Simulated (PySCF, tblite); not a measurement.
# C₂₄H₃₁I: electronic excitations, NMR shifts, part 2 of 2

tblite 0.8.0 and PySCF 2.14.0. Atoms count from 0. The steps go on from the part before.

## (4) NMR shifts: GIAO PBE/pcSseg-1 I:def2-SVP

Job settings and geometry (Å):

```
{"job": {"kind": "nmr", "basis": {"default": "pcSseg-1", "I": "def2-SVP"}, "pop": false, "xc": "PBE"}, "charge": 0, "multiplicity": 1}
I      1.538424     3.500973     3.150679
C      1.531419     2.589989     1.226403
C      2.726584     2.057670     0.790307
C      2.816097     1.456309    -0.458295
C      1.668649     1.403630    -1.235492
C      0.478696     1.948795    -0.787767
C      0.374278     2.566507     0.452641
C     -0.880631     3.230174     0.948158
C     -2.140821     3.055092     0.105652
C     -2.727620     1.650148     0.218637
C     -4.022901     1.523838    -0.577481
C     -4.746614     0.196160    -0.363000
C     -4.097182    -0.994709    -1.075984
C     -2.784838    -1.462063    -0.509337
C     -2.681377    -1.872822     0.815250
C     -1.500992    -2.395294     1.303407
C     -0.382864    -2.549836     0.487687
C     -0.478373    -2.115603    -0.826116
C     -1.657771    -1.574638    -1.311389
C      0.821117    -3.256007     1.057096
C      2.145577    -3.079861     0.318475
C      2.682041    -1.652962     0.391016
C      4.040833    -1.545488    -0.296885
C      4.734006    -0.196440    -0.110486
C      4.135783     0.938243    -0.951550
H      3.603913     2.120222     1.416527
H      1.702858     0.939665    -2.210905
H     -0.383763     1.898805    -1.431538
H     -0.668784     4.301756     1.043142
H     -1.092152     2.859373     1.956356
H     -2.885226     3.772822     0.460786
H     -1.939184     3.300796    -0.938848
H     -2.002845     0.912655    -0.124966
H     -2.933303     1.438008     1.270701
H     -4.693269     2.333806    -0.276160
H     -3.813597     1.652611    -1.642162
H     -4.821827    -0.004657     0.706768
H     -5.764181     0.294751    -0.749449
H     -4.796149    -1.836122    -1.022366
H     -3.967088    -0.744921    -2.131513
H     -3.539232    -1.798277     1.468357
H     -1.448966    -2.717160     2.334757
H      0.361558    -2.211201    -1.496968
H     -1.704742    -1.253384    -2.343525
H      0.584111    -4.326019     1.081494
H      0.952215    -2.937365     2.095025
H      2.038335    -3.384025    -0.724239
H      2.877632    -3.753579     0.772511
H      1.968792    -0.968878    -0.068295
H      2.785222    -1.364470     1.439802
H      3.926035    -1.746912    -1.364811
H      4.694316    -2.321718     0.111317
H      5.781269    -0.307086    -0.403544
H      4.715960     0.075853     0.946411
H      4.031350     0.598206    -1.984025
H      4.844581     1.772279    -0.946136
```

Method: GIAO PBE/pcSseg-1 I:def2-SVP NMR shielding, scalar relativity only through core potentials, gas phase.

Standard output:

```text
start: PBE on a coarse grid of 185988 points
cycle   1  E = -1219.4735592187  dE = -1.831e+01  |g| = 5.027e+00  |ddm| = 1.494e+01
cycle   2  E = -893.6531955067  dE =  3.258e+02  |g| = 2.162e+01  |ddm| = 1.209e+02
cycle   3  E = -1206.8881837479  dE = -3.132e+02  |g| = 5.515e+00  |ddm| = 1.207e+02
cycle   4  E = -1206.3950635119  dE =  4.931e-01  |g| = 6.817e+00  |ddm| = 6.785e+01
cycle   5  E = -1227.2098118293  dE = -2.081e+01  |g| = 2.144e+00  |ddm| = 6.543e+01
cycle   6  E = -1226.7892692396  dE =  4.205e-01  |g| = 2.520e+00  |ddm| = 6.153e+00
cycle   7  E = -1229.4738976913  dE = -2.685e+00  |g| = 5.284e-01  |ddm| = 4.158e+00
cycle   8  E = -1229.5083195408  dE = -3.442e-02  |g| = 4.214e-01  |ddm| = 1.301e+00
cycle   9  E = -1229.5469290389  dE = -3.861e-02  |g| = 1.894e-01  |ddm| = 6.337e-01
cycle  10  E = -1229.5551566219  dE = -8.228e-03  |g| = 9.027e-02  |ddm| = 2.664e-01
cycle  11  E = -1229.5570855980  dE = -1.929e-03  |g| = 4.484e-02  |ddm| = 1.320e-01
cycle  12  E = -1229.5576012379  dE = -5.156e-04  |g| = 2.207e-02  |ddm| = 8.888e-02
cycle  13  E = -1229.5576926697  dE = -9.143e-05  |g| = 1.126e-02  |ddm| = 3.569e-02
cycle  14  E = -1229.5577286496  dE = -3.598e-05  |g| = 3.377e-03  |ddm| = 1.855e-02
final grid: 390401 points
cycle  15  E = -1229.5576242837  dE =  1.236e-05  |g| = 7.424e-03  |ddm| = 2.114e-02
cycle  16  E = -1229.5575417164  dE =  8.257e-05  |g| = 1.840e-02  |ddm| = 3.330e-02
cycle  17  E = -1229.5576391048  dE = -9.739e-05  |g| = 2.580e-03  |ddm| = 2.413e-02
cycle  18  E = -1229.5576424331  dE = -3.328e-06  |g| = 3.536e-04  |ddm| = 3.527e-03
cycle  19  E = -1229.5576404081  dE =  2.025e-06  |g| = 8.890e-05  |ddm| = 4.977e-04
converged SCF energy = -1229.5576404081

GIAO shielding tensors (ppm)
atom      isotropic    diamagn.    paramagn.     s11        s22        s33       span
  0 I          nan         nan         nan        nan        nan        nan        nan
  1 C       35.464     258.023    -222.558    -40.829     58.563     88.660    129.489
  2 C       42.455     250.812    -208.357    -53.316     49.630    131.050    184.365
  3 C       35.023     265.950    -230.927    -52.866     -2.752    160.688    213.555
  4 C       50.896     257.009    -206.113    -49.555     48.974    153.270    202.826
  5 C       52.332     258.656    -206.324    -46.495     36.007    167.485    213.980
  6 C       38.834     260.121    -221.287    -52.135      9.213    159.425    211.560
  7 C      138.338     249.713    -111.375    124.028    132.045    158.941     34.913
  8 C      149.857     253.605    -103.748    132.733    147.275    169.563     36.830
  9 C      145.136     252.537    -107.401    119.157    155.314    160.937     41.779
 10 C      142.912     248.568    -105.656    129.701    137.874    161.162     31.461
 11 C      146.698     247.940    -101.242    140.984    145.609    153.501     12.517
 12 C      137.966     244.034    -106.068    124.860    137.713    151.327     26.467
 13 C       37.319     265.250    -227.930    -55.683     -3.230    170.871    226.554
 14 C       52.175     253.397    -201.222    -51.932     39.297    169.159    221.091
 15 C       48.286     252.116    -203.830    -54.710     43.944    155.624    210.334
 16 C       40.754     262.281    -221.526    -53.561      5.925    169.898    223.459
 17 C       55.074     256.497    -201.423    -47.351     37.804    174.770    222.121
 18 C       50.051     255.976    -205.925    -52.596     50.913    151.836    204.432
 19 C      142.905     248.614    -105.709    129.095    140.835    158.785     29.691
 20 C      150.216     253.495    -103.279    131.129    148.168    171.351     40.221
 21 C      146.629     252.035    -105.406    122.448    155.474    161.965     39.517
 22 C      142.328     248.473    -106.146    129.173    137.150    160.660     31.487
 23 C      144.961     248.123    -103.162    138.548    145.246    151.090     12.542
 24 C      138.015     245.216    -107.201    124.944    137.222    151.880     26.935
 25 H       24.037      35.230     -11.193     17.687     21.014     33.410     15.723
 26 H       24.537      38.093     -13.556     21.709     23.188     28.714      7.005
 27 H       24.876      39.792     -14.916     21.179     23.491     29.957      8.778
 28 H       28.813      28.729       0.084     21.082     31.740     33.616     12.534
 29 H       29.086      33.896      -4.809     22.459     29.009     35.791     13.332
 30 H       30.149      30.735      -0.586     24.209     30.484     35.754     11.545
 31 H       30.003      34.441      -4.438     27.551     29.408     33.050      5.499
 32 H       30.064      39.540      -9.475     20.871     31.431     37.891     17.020
 33 H       31.308      37.012      -5.704     27.834     32.953     33.138      5.305
 34 H       29.889      29.067       0.822     24.396     30.235     35.037     10.642
 35 H       30.209      32.464      -2.255     27.559     29.603     33.463      5.904
 36 H       29.746      31.861      -2.115     26.970     28.453     33.814      6.844
 37 H       29.489      25.157       4.332     24.276     27.785     36.406     12.130
 38 H       28.273      26.334       1.939     24.095     26.706     34.018      9.923
 39 H       29.331      31.010      -1.678     25.549     29.391     33.054      7.505
 40 H       24.296      34.599     -10.303     20.787     23.017     29.084      8.296
 41 H       24.489      34.557     -10.067     21.181     23.481     28.805      7.624
 42 H       24.652      38.844     -14.193     21.449     22.669     29.837      8.388
 43 H       24.346      37.206     -12.861     21.045     23.273     28.719      7.674
 44 H       28.550      27.832       0.719     22.335     28.506     34.810     12.475
 45 H       29.151      34.200      -5.049     25.058     29.516     32.879      7.821
 46 H       29.802      34.450      -4.648     27.244     29.023     33.140      5.895
 47 H       30.252      30.615      -0.363     24.883     29.743     36.130     11.247
 48 H       29.956      39.542      -9.586     21.105     31.729     37.035     15.930
 49 H       31.401      37.115      -5.714     28.246     31.876     34.081      5.835
 50 H       30.228      32.371      -2.143     27.463     29.580     33.641      6.178
 51 H       29.893      29.149       0.744     24.394     30.065     35.221     10.827
 52 H       29.471      25.504       3.966     24.230     27.872     36.310     12.080
 53 H       29.937      32.200      -2.263     26.610     29.492     33.710      7.100
 54 H       29.433      31.291      -1.858     25.969     29.168     33.161      7.193
 55 H       28.381      27.056       1.326     24.157     27.188     33.799      9.642
```

Wall time 1.8 min (2 threads of Arm Neoverse N1, shared host); peak memory 1.3 GiB.

The references, computed at this level on geometries of the same kind, shield at (ppm): $^{1}$H TMS 31.64, $^{13}$C TMS 182.6. Their shielding less the atom's gives the shift. The references are single molecules in the gas phase. Atoms listed in one row are averaged.

| atoms | environment | σ (ppm) | δ (ppm) |
| --- | --- | --- | --- |
| C3 | substituted aromatic carbon | 35.0 | 147.6 |
| C1 | substituted aromatic carbon | 35.5 | 147.2 |
| C13 | substituted aromatic carbon | 37.3 | 145.3 |
| C6 | substituted aromatic carbon | 38.8 | 143.8 |
| C16 | substituted aromatic carbon | 40.8 | 141.9 |
| C2 | aromatic CH | 42.5 | 140.2 |
| C4 | aromatic CH | 50.9 | 131.7 |
| C14, C18 | aromatic CH | 51.1 | 131.5 |
| C15, C17 | aromatic CH | 51.7 | 130.9 |
| C5 | aromatic CH | 52.3 | 130.3 |
| C12 | sp3 CH2 on an aromatic ring | 138.0 | 44.7 |
| C24 | sp3 CH2 on an aromatic ring | 138.0 | 44.6 |
| C7 | sp3 CH2 on an aromatic ring | 138.3 | 44.3 |
| C22 | sp3 CH2 in a ring | 142.3 | 40.3 |
| C19 | sp3 CH2 on an aromatic ring | 142.9 | 39.7 |
| C10 | sp3 CH2 in a ring | 142.9 | 39.7 |
| C23 | sp3 CH2 in a ring | 145.0 | 37.7 |
| C9 | sp3 CH2 in a ring | 145.1 | 37.5 |
| C21 | sp3 CH2 in a ring | 146.6 | 36.0 |
| C11 | sp3 CH2 in a ring | 146.7 | 35.9 |
| C8 | sp3 CH2 in a ring | 149.9 | 32.8 |
| C20 | sp3 CH2 in a ring | 150.2 | 32.4 |
| H25 | hydrogen on an aromatic CH | 24.04 | 7.60 |
| H40, H43 | hydrogen on an aromatic CH | 24.32 | 7.32 |
| H26 | hydrogen on an aromatic CH | 24.54 | 7.10 |
| H41, H42 | hydrogen on an aromatic CH | 24.57 | 7.07 |
| H27 | hydrogen on an aromatic CH | 24.88 | 6.76 |
| H38, H39 | hydrogen on an sp3 CH2 on an aromatic ring | 28.80 | 2.84 |
| H44, H45 | hydrogen on an sp3 CH2 on an aromatic ring | 28.85 | 2.79 |
| H54, H55 | hydrogen on an sp3 CH2 on an aromatic ring | 28.91 | 2.73 |
| H28, H29 | hydrogen on an sp3 CH2 on an aromatic ring | 28.95 | 2.69 |
| H36, H37 | hydrogen on an sp3 CH2 in a ring | 29.62 | 2.02 |
| H52, H53 | hydrogen on an sp3 CH2 in a ring | 29.70 | 1.94 |
| H46, H47 | hydrogen on an sp3 CH2 in a ring | 30.03 | 1.61 |
| H34, H35 | hydrogen on an sp3 CH2 in a ring | 30.05 | 1.59 |
| H50, H51 | hydrogen on an sp3 CH2 in a ring | 30.06 | 1.58 |
| H30, H31 | hydrogen on an sp3 CH2 in a ring | 30.08 | 1.56 |
| H48, H49 | hydrogen on an sp3 CH2 in a ring | 30.68 | 0.96 |
| H32, H33 | hydrogen on an sp3 CH2 in a ring | 30.69 | 0.95 |

Atoms past Kr carry core potentials, so their printed shieldings have no meaning and are left out of the table.

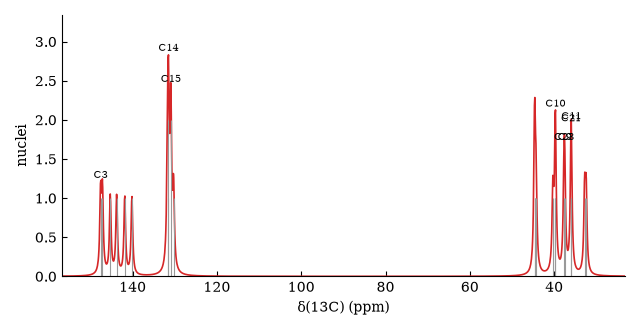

$^{13}$C lines at the computed shifts, without couplings. Lines are broadened to a width of 0.46 ppm (Lorentzian).

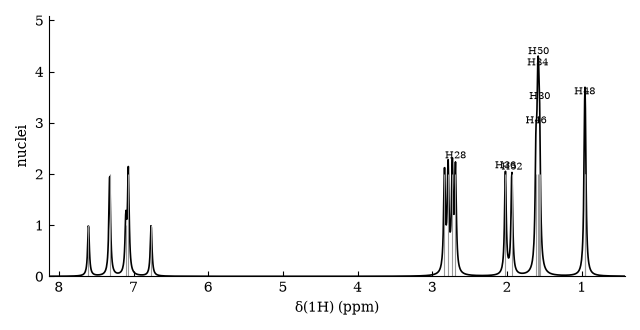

$^{1}$H lines at the computed shifts, without couplings. Lines are broadened to a width of 0.03 ppm (Lorentzian).

Ring of atoms C1, C2, C3, C4, C5, C6: NICS(0) -8.1, NICS(1) -10.4, NICS(1)zz -25.5 ppm (means of both faces).

Ring of atoms C13, C14, C15, C16, C17, C18: NICS(0) -7.8, NICS(1) -10.6, NICS(1)zz -28.1 ppm (means of both faces).

## (5) Summary of results

This closing draws on all 2 parts.

| quantity | value |
| --- | --- |
| lowest singlet (wB97X-D/def2-SVP) | 4.87 eV (254 nm), f = 0.001 |
| brightest single state of those computed | state 7, 6.25 eV, f = 0.083 |
| lowest triplet | 4.03 eV |
| surface potential, least and greatest | -0.82 V and 0.80 V |
| $^{13}$C shifts against TMS (PBE/def2-SVP+pcSseg-1, means over atoms taken as alike) | 147.6, 147.2, 145.3, 143.8, 141.9, 140.2, 131.7, 131.5, 130.9, 130.3, 44.7, 44.6, 44.3, 40.3 ppm and more |
| $^{1}$H shifts against TMS (PBE/def2-SVP+pcSseg-1, means over atoms taken as alike) | 7.60, 7.32, 7.10, 7.07, 6.76, 2.84, 2.79, 2.73, 2.69, 2.02, 1.94, 1.61, 1.59, 1.58 ppm and more |

In words: The lowest singlet, at 4.87 eV, is HOMO−1→LUMO 0.62, HOMO→LUMO 0.22 and is dark; of the 8 states computed, the strongest absorption comes from state 7 at 6.25 eV. The lowest triplet lies 0.85 eV below the lowest singlet. Spin-orbit coupling, left out, mixes singlets and triplets in elements this heavy. C1 stands next to heavy halogen, whose spin-orbit shielding this run leaves out, so the computed shift lies too far downfield, most of all for carbon beside Br or I. NICS(1)zz of -25 ppm above the planar ring from C1 marks a diatropic (aromatic) ring current. NICS(1)zz of -28 ppm above the planar ring from C13 marks a diatropic (aromatic) ring current.
